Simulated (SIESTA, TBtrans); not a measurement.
**Transport through 1 layer of MgO(001) between Fe (100) leads (relaxed at zero bias, lead layers held)**

Which level of theory is enough for the transmission of 1 layer of MgO(001) between Fe (100) leads (relaxed at zero bias, lead layers held)? The current runs along the third cell vector; the first and last atoms are layers of the leads.

Program: SIESTA 5.4.2 and TBtrans 5.4.2. Level of theory: PBE, numerical atomic orbitals (DZP), PseudoDojo norm-conserving files converted to PSML; other levels are named step by step, in the first sound run; inputs show where later runs differ. Results are calculated unless marked as measured.

### Step 1. Starting point

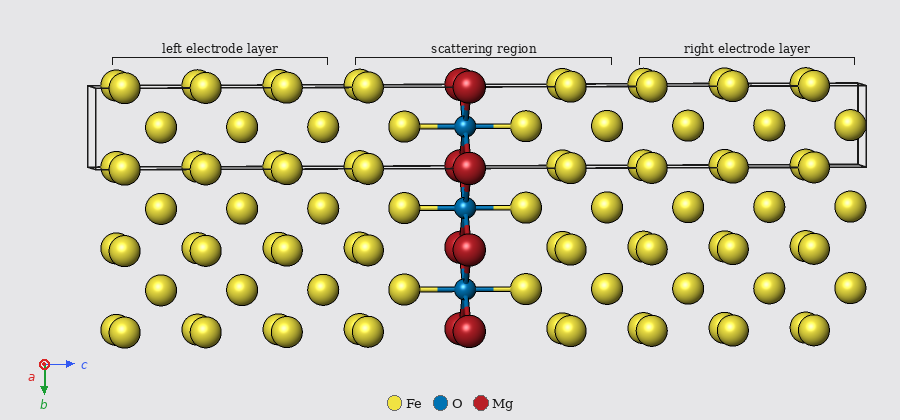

The starting structure, seen from the side, with the c axis across the page (iron yellow, oxygen blue, magnesium red). 1×3×1 cells are drawn. Some periodic images of atoms are drawn too.

The cell holds 19 atoms: 17 Fe, 1 O and 1 Mg. Cell: a = 2.866 Å, b = 2.866 Å, c = 27.228 Å, α = 90.0°, β = 90.0°, γ = 90.0°. Regions: left electrode layer, 6 atoms (6 Fe); scattering region, 7 atoms (5 Fe, 1 O and 1 Mg); right electrode layer, 6 atoms (6 Fe). The structure's axis is c.

### Step 2. Relaxing the channel

The cell was put together by a script, and a conductance hangs on how the channel binds, so the channel relaxes first, in a cell of fixed length. The input lists the atoms that are held; the electrode layers are among them, since they must match the electrode run.

RELAX.fdf

```
SystemLabel RELAX
NumberOfAtoms 19
NumberOfSpecies 3
%block ChemicalSpeciesLabel
  1 26 Fe
  2 8 O
  3 12 Mg
%endblock ChemicalSpeciesLabel
LatticeConstant 1.0 Ang
%block LatticeVectors
  2.866000 0.000000 0.000000
  0.000000 2.866000 0.000000
  0.000000 0.000000 27.228000
%endblock LatticeVectors
AtomicCoordinatesFormat Ang
%block AtomicCoordinatesAndAtomicSpecies
  0.000000 0.000000 0.716500 1
  1.433000 1.433000 2.149500 1
  0.000000 0.000000 3.582500 1
  1.433000 1.433000 5.015500 1
  0.000000 0.000000 6.448500 1
  1.433000 1.433000 7.881500 1
  0.000000 0.000000 9.314500 1
  1.433000 1.433000 10.747500 1
  1.433000 1.433000 12.897500 2
  0.000000 0.000000 12.897500 3
  1.433000 1.433000 15.047500 1
  0.000000 0.000000 16.480500 1
  1.433000 1.433000 17.913500 1
  0.000000 0.000000 19.346500 1
  1.433000 1.433000 20.779500 1
  0.000000 0.000000 22.212500 1
  1.433000 1.433000 23.645500 1
  0.000000 0.000000 25.078500 1
  1.433000 1.433000 26.511500 1
%endblock AtomicCoordinatesAndAtomicSpecies
%block DM.InitSpin
  1 2.60
  2 2.60
  3 2.60
  4 2.60
  5 2.60
  6 2.60
  7 2.60
  8 2.60
  11 2.60
  12 2.60
  13 2.60
  14 2.60
  15 2.60
  16 2.60
  17 2.60
  18 2.60
  19 2.60
%endblock DM.InitSpin
XC.Functional GGA
XC.Authors PBE
PAO.BasisSize DZP
PAO.EnergyShift 0.01 Ry
PAO.SplitNorm 0.15
Mesh.Cutoff 200 Ry
ElectronicTemperature 1200 K
Spin polarized
MaxSCFIterations 100
SCF.MustConverge false
SCF.DM.Tolerance 0.001
SCF.H.Tolerance 0.01 eV
SCF.Mixer.Method Pulay
SCF.Mixer.Weight 0.1
SCF.Mixer.History 8
WriteMullikenPop 1
%block kgrid.MonkhorstPack
  4 0 0 0.0
  0 4 0 0.0
  0 0 1 0.0
%endblock kgrid.MonkhorstPack
Diag.ParallelOverK true
MD.TypeOfRun Broyden
MD.Steps 14
MD.MaxForceTol 0.1 eV/Ang
MD.MaxDispl 0.15 Ang
Geometry.Must.Converge false
WriteForces true
WriteMDXmol true
%block Geometry.Constraints
  atom [1 -- 6]
  atom [14 -- 19]
%endblock Geometry.Constraints
```

Launch:

```console
> OMP_NUM_THREADS=1 mpirun -n 4 siesta RELAX.fdf > relax.out
```

The log of the run:

```text
[set-up: chosen lines alone; mixer, timer, moment and ruler lines and repeats of a warning are left out throughout]
                           *  WELCOME TO SIESTA  *
reinit: Reading from file RELAX.fdf
reinit: System Label: RELAX
Semicore shell(s) with  8 electrons included in the valence for Fe
Semicore shell(s) with  8 electrons included in the valence for Mg
%block PAO.Basis                 # Define Basis set
# WARNING: This information might be incomplete!
Fe                    5                    # Species label, number of l-shells
 n=3   0   1                         # n, l, Nzeta
   2.379
   1.000
 n=4   0   2                         # n, l, Nzeta
   6.575      4.796
   1.000      1.000
 n=3   1   1                         # n, l, Nzeta
   2.635
   1.000
 n=4   1   1                         # n, l, Nzeta
   6.575
   1.000
 n=3   2   2                         # n, l, Nzeta
   4.098      2.575
   1.000      1.000
O                     2                    # Species label, number of l-shells
 n=2   0   2                         # n, l, Nzeta
   3.532      2.299
   1.000      1.000
 n=2   1   2 P   1                   # n, l, Nzeta, Polarization, NzetaPol
   4.300      2.782
   1.000      1.000
Mg                    4                    # Species label, number of l-shells
 n=2   0   1                         # n, l, Nzeta
   2.332
   1.000
 n=3   0   2                         # n, l, Nzeta
   7.124      5.248
   1.000      1.000
 n=2   1   1                         # n, l, Nzeta
   2.593
   1.000
 n=3   1   1                         # n, l, Nzeta
   7.124
   1.000
%endblock PAO.Basis
siesta: System type = bulk
initatomlists: Number of atoms, orbitals, and projectors:     19   345   327
redata: Spin configuration                          = collinear
redata: Mesh Cutoff                                 =   200.0000 Ry
redata: Max. number of SCF Iter                     =      100
Total number of electrons:   288.000000
siesta: k-grid: Number of k-points = 11
  [ 1 -- 6 ]
  [ 14 -- 19 ]
                        Begin Broyden opt. move =      0
Attempting to read DM from file... Failed...
InitMesh: MESH = 30 x 30 x 240 = 216000
InitMesh: Mesh cutoff (required, used) =   200.000   214.730 Ry
[...]
iscf     Eharris(eV)        E_KS(eV)     FreeEng(eV)     dDmax    Ef(eV) dHmax(eV)
   scf:    1   -59790.389078   -59966.497884   -59967.253753  0.646020 -2.169188 31.508159
   scf:    2   -48978.873545   -56394.128110   -56395.131554  0.644873 -2.554924502.287612
   scf:    3   -60634.221216   -59919.334112   -59920.068365  0.466251 -2.943224 74.607081
   scf:    4   -59975.855334   -59959.822203   -59960.592011  0.124659 -2.993228 60.153726
   scf:    5   -59835.886375   -59984.227168   -59984.863182  0.312088 -4.219572 57.337555
   scf:    6   -60000.844126   -59994.921259   -59995.594482  0.052962 -4.243863 49.916670
   scf:    7   -60031.918087   -60024.919030   -60025.641886  0.106057 -4.282200 16.171207
   scf:    8   -60022.302600   -60026.126482   -60026.851445  0.023158 -4.287097 12.764703
   scf:    9   -60019.521853   -60026.261705   -60026.988673  0.042059 -4.324316 12.405831
   scf:   10   -60019.856959   -60026.964840   -60027.665265  0.084916 -4.334498 12.567315
   scf:   11   -60029.168185   -60028.445290   -60029.147981  0.028159 -4.343485  6.913658
   scf:   12   -60028.716869   -60028.819512   -60029.528398  0.019604 -4.328933  1.433801
[... 220 or more further cycles, with the geometry moves between them ...]
   scf:    5   -60029.110945   -60029.109780   -60029.780195  0.004225 -4.348876  0.472324
   scf:    6   -60029.094621   -60029.107350   -60029.777022  0.002501 -4.349018  0.658603
   scf:    7   -60029.109819   -60029.111969   -60029.781882  0.001756 -4.348989  0.232758
   scf:    8   -60029.112633   -60029.112323   -60029.782338  0.000196 -4.348983  0.187726
   scf:    9   -60029.113373   -60029.113040   -60029.783283  0.000506 -4.348967  0.082182
   scf:   10   -60029.112898   -60029.113057   -60029.783505  0.000363 -4.348955  0.026401
   scf:   11   -60029.113115   -60029.113091   -60029.783509  0.000086 -4.348968  0.022399
   scf:   12   -60029.113092   -60029.113095   -60029.783515  0.000088 -4.348971  0.014103
   scf:   13   -60029.113083   -60029.113090   -60029.783517  0.000059 -4.348979  0.012306
   scf:   14   -60029.113126   -60029.113111   -60029.783514  0.000104 -4.348984  0.024056
   scf:   15   -60029.113071   -60029.113101   -60029.783512  0.000222 -4.349001  0.022894
   scf:   16   -60029.113146   -60029.113129   -60029.783520  0.000150 -4.349000  0.008542
SCF Convergence by DM+H criterion
max |DM_out - DM_in|         :     0.0001502017
max |H_out - H_in|      (eV) :     0.0085415322
SCF cycle converged after 16 iterations
[...]
siesta: E_KS(eV) =           -60029.1131
[...]
Max    0.098153    constrained
[...]
outcoor: Relaxed atomic coordinates (Ang):
[...]
siesta: Final energy (eV):
siesta:  Band Struct. =  -10385.431764
siesta:       Kinetic =   27906.136805
siesta:       Hartree =   20469.730725
siesta:         Edftu =       0.000000
siesta:       Eso     =       0.000000
siesta:    Ext. field =       0.000000
siesta:         Exch. =   -8097.615261
siesta:         Corr. =    -463.724599
siesta:     Bulk bias =       0.000000
siesta:   Exch.-corr. =   -8561.339860
siesta:  Ion-electron =  -70558.198586
siesta:       Ion-ion =  -29285.442212
siesta:       Ekinion =       0.000000
siesta: D3 dispersion =       0.000000
siesta:         Total =  -60029.113129
siesta:         Fermi =      -4.349000
siesta: Atomic forces (eV/Ang):
siesta:      1    0.000000   -0.000000   -0.010079
siesta:      2    0.000000   -0.000000    0.016568
siesta:      3    0.000000    0.000000   -0.016913
siesta:      4   -0.000000   -0.000000    0.031727
siesta:      5    0.000000    0.000000   -0.167741
siesta:      6   -0.000000   -0.000000   -0.140631
siesta:      7    0.000002    0.000002   -0.079954
siesta:      8   -0.000001   -0.000002    0.055918
siesta:      9    0.000000    0.000000   -0.013454
siesta:     10   -0.000000   -0.000002   -0.032003
siesta:     11    0.000003    0.000001    0.036608
siesta:     12   -0.000004   -0.000000    0.098153
siesta:     13   -0.000000   -0.000000   -0.047343
siesta:     14   -0.000000    0.000000    0.337780
siesta:     15    0.000000    0.000000   -0.011594
siesta:     16   -0.000000    0.000000   -0.033928
siesta:     17    0.000000   -0.000000   -0.006622
siesta:     18    0.000000    0.000000    0.011859
siesta:     19   -0.000000    0.000000   -0.002830
siesta: ----------------------------------------
siesta:    Tot   -0.000000   -0.000002    0.025521
[...]
WARNING: BASIS_ENTHALPY and BASIS_HARRIS_ENTHALPY files are deprecated. They will be removed in future releases.
[...]
Mulliken Atomic Populations:
Atom #   charge [q] valence [e]      Sz [e]  Species
     1     0.000281   15.999719    2.317540  Fe
     2    -0.001230   16.001230    2.312588  Fe
     3     0.000660   15.999340    2.315782  Fe
     4    -0.001058   16.001058    2.305430  Fe
     5    -0.007075   16.007075    2.324628  Fe
     6     0.028347   15.971653    2.469963  Fe
     7    -0.106431   16.106431    2.403707  Fe
     8     0.130651   15.869349    2.973333  Fe
     9    -0.808130    6.808130    0.052257  O
    10     0.724796    9.275204   -0.104519  Mg
    11     0.115520   15.884480    2.956912  Fe
    12    -0.091134   16.091134    2.406364  Fe
    13     0.024522   15.975478    2.452058  Fe
    14    -0.011543   16.011543    2.288254  Fe
    15     0.002078   15.997922    2.307288  Fe
    16    -0.000395   16.000395    2.314506  Fe
    17     0.000618   15.999382    2.316754  Fe
    18    -0.000643   16.000643    2.318616  Fe
    19     0.000166   15.999834    2.312781  Fe
-------------------------------------------
 Total    -0.000000               41.044241
[...]
Job completed
Job completed
```

Elapsed: 11 min, on 4 MPI ranks of Arm Neoverse V1, shared host; peak memory 1 GiB.

Relaxation path:

| step | energy less that of the first step (eV) |
| --- | --- |
| 1 | 0.0000 |
| 2 | -0.0335 |
| 3 | -0.0802 |
| 4 | -0.0945 |
| 5 | -0.0936 |
| 6 | -0.0983 |
| 7 | -0.0989 |
| 8 | -0.0971 |
| 9 | -0.0983 |
| 10 | -0.0957 |
| 11 | -0.0949 |
| 12 | -0.0975 |

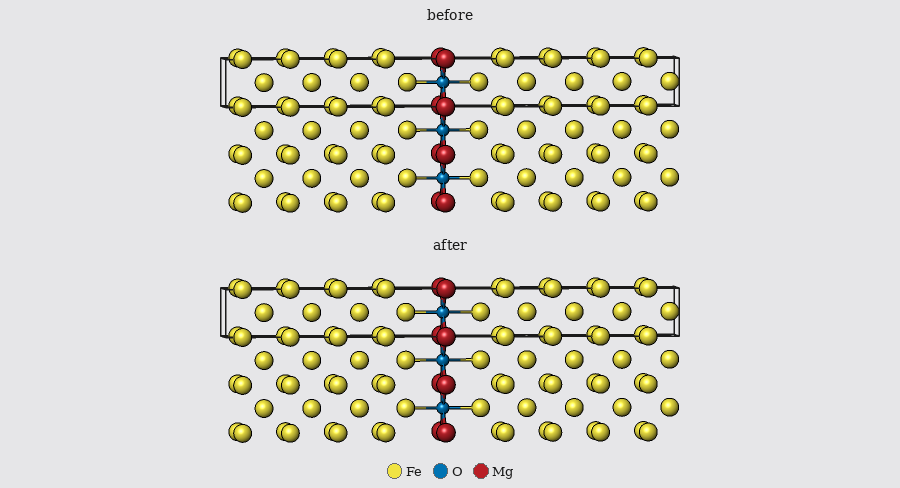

Before and after, at one scale.

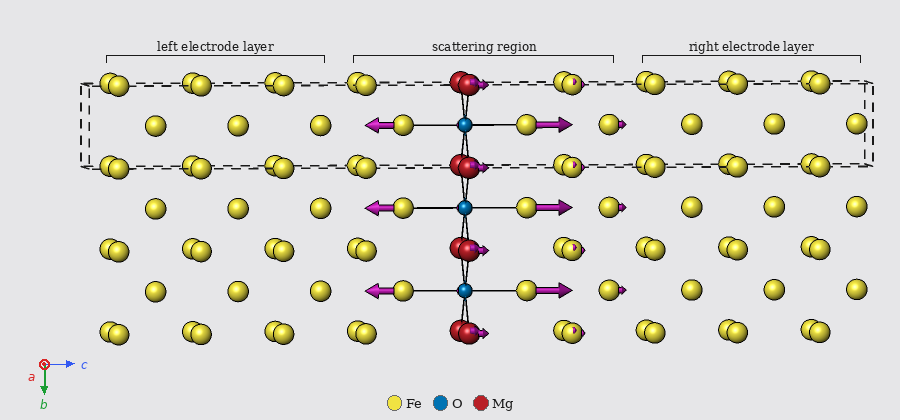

Displacements in the relaxation, exaggerated; the longest in the cell stands for 0.11 Å. 1×3×1 cells are drawn. Some periodic images of atoms are drawn too.

The atoms that moved most (Å):

```csv
atom,dx,dy,dz,length
Fe11,0.000,0.000,0.107,0.107
Fe8,0.000,0.000,-0.086,0.086
Mg10,0.000,0.000,0.032,0.032
Fe13,0.000,0.000,0.025,0.025
Fe12,0.000,0.000,0.013,0.013
O9,0.000,0.000,-0.008,0.008
```

The relaxed structure:

```xyz
19
Lattice="2.8660 0.0000 0.0000 0.0000 2.8660 0.0000 0.0000 0.0000 27.2280" Properties=species:S:1:pos:R:3 pbc="T T T"
Fe    0.0000    0.0000    0.7165
Fe    1.4330    1.4330    2.1495
Fe    0.0000    0.0000    3.5825
Fe    1.4330    1.4330    5.0155
Fe    0.0000    0.0000    6.4485
Fe    1.4330    1.4330    7.8815
Fe    0.0000    0.0000    9.3192
Fe    1.4330    1.4330   10.6616
O     1.4330    1.4330   12.8896
Mg    0.0000    0.0000   12.9290
Fe    1.4330    1.4330   15.1543
Fe    0.0000    0.0000   16.4932
Fe    1.4330    1.4330   17.9380
Fe    0.0000    0.0000   19.3465
Fe    1.4330    1.4330   20.7795
Fe    0.0000    0.0000   22.2125
Fe    1.4330    1.4330   23.6455
Fe    0.0000    0.0000   25.0785
Fe    1.4330    1.4330   26.5115
```

Numbers from this step:

| Quantity | Value |
| --- | --- |
| free energy | -60029.7835 eV |
| Fermi energy | -4.349 eV |
| orbitals | 345 |
| largest force component on a free atom | 0.09815 eV/Å |
| geometry steps | 13 |

Mulliken moment by atom:

| atom | Mulliken moment (μB) |
| --- | --- |
| Fe1 | 2.32 |
| Fe2 | 2.31 |
| Fe3 | 2.32 |
| Fe4 | 2.31 |
| Fe5 | 2.33 |
| Fe6 | 2.47 |
| Fe7 | 2.40 |
| Fe8 | 2.97 |
| O9 | 0.05 |
| Mg10 | -0.10 |
| Fe11 | 2.96 |
| Fe12 | 2.41 |
| Fe13 | 2.45 |
| Fe14 | 2.29 |
| Fe15 | 2.31 |
| Fe16 | 2.31 |
| Fe17 | 2.32 |
| Fe18 | 2.32 |
| Fe19 | 2.31 |

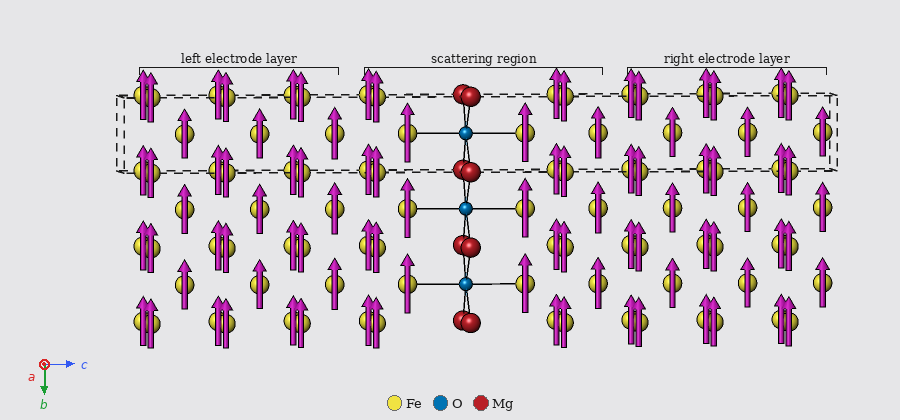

Mulliken moment as arrows, the longest 2.97 μB. Up and down stand for the sign. Arrows give size and sign along the axis of quantisation, drawn up and down the page. 1×3×1 cells are drawn. Some periodic images of atoms are drawn too.

The path lists 12 of the run's 13 geometries; the energy of the last one is missing from the table. From the first geometry to the last the energy changes by -0.0985 eV.

[end of part 1 of 4]

[Logs are printed without paths, hosts, clocks, repeated set-up lines and the standing remarks that a program may print on its own settings, such as how far it seeks lower states.]

[Hosts, paths, dates, database ids (printed as entryN), source tags and the programs' standing remarks are cut or masked in the printed files.]

[The hand estimate by Mott's formula is printed only where it lies within 25 % of the full integral.]
